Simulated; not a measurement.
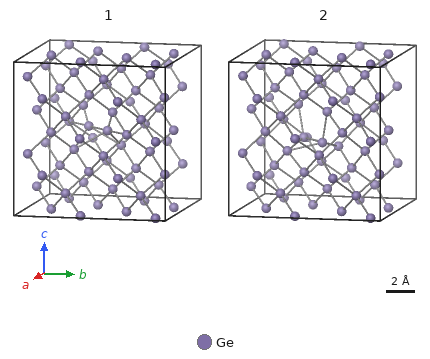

Two geometries of a defect cell of composition Ge65, drawn at one scale. One is the start of a relaxation, the other its converged end. A ball-and-stick model of the cell of the calculation (origin shifted), seen slightly off an axis.

Theory: DFT, PBEsol, PAW, plane waves. Settings: plane-wave cutoff 420 eV; k-point mesh 1 × 1 × 1; mesh shifted by (0.25, 0.25, 0.25); no spin polarisation; atoms relaxed in a fixed cell; force threshold 0.03 eV/Å; at most 80 steps.

### Which of the two is the end point?

Structure 2 is the relaxed one. The largest move is that of a Ge atom, 0.89 Å along −c. The cell doesn't change. Some distances before and after: Ge–Ge 1.575 → 2.462 Å, Ge–Ge 1.634 → 2.465 Å, Ge–Ge 2.653 → 2.989 Å, Ge–Ge 2.693 → 2.987 Å. Among the angles between lasting bonds that change: Ge–Ge–Ge 91.5° → 113.1°, Ge–Ge–Ge 132.2° → 110.9°, Ge–Ge–Ge 94.0° → 113.4°. The energy falls by 19.416 eV per cell of the calculation in 7 accepted moves (8 points after the start). The largest force component goes from 39 to 0.011 eV/Å. The line search rejected the trial step at point 7 of the run. The run took about 14 s of wall time on a shared GPU.
